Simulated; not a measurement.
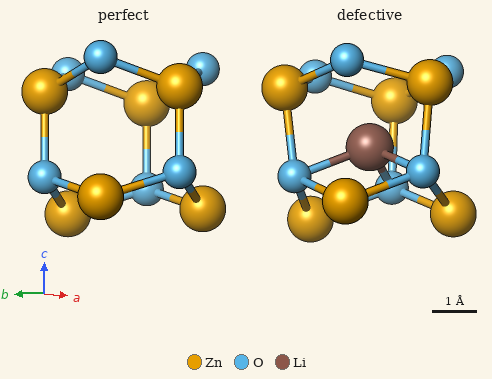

Left: perfect ZnO. Right: the same region with one point defect, after relaxing the atoms in a supercell of 192 sites. Style: ball-and-stick. Shown: the atoms within 3.8 Å of one point, from a free direction.

Theory: DFT, PBEsol, PAW, plane waves. (plane-wave cutoff 420 eV; k-point mesh 1 × 1 × 1; mesh shifted by (0.25, 0.25, 0.25); no spin polarisation) Fermi-Dirac smearing of 0.01 eV. A uniform background neutralises the charged cell. The axes drawn are those of the host's conventional cell.

What kind of defect was made?

An extra lithium atom is put between the host's atoms (an interstitial).

The charge state of the cell is +1.

How does the lattice respond?

The Li atom starts with 6 O at 2.11 to 2.47 Å, 6 Zn at 2.11 to 2.47 Å around its place and ends with 3 O at 1.92 Å. Of the host's atoms, a zinc atom moves furthest from its site, by 0.17 Å. The Li atom itself moves 0.26 Å from where it was put.

Limits of the set-up: the cell is charged, on a uniform background, and energies carry no finite-size correction.

Cost: the PBEsol relaxation behind this (193 atoms in its input) needed 30 s on one NVIDIA GB300 GPU, with 8 threads of Arm Neoverse V2. Launch command: `dft run in.yaml --threads 8 --pin off --max-ram 118750MiB --runs-dir r --events-out ev --progress --plain --backend cuda --devices 0,`. The machine was shared, and the program was a development build.
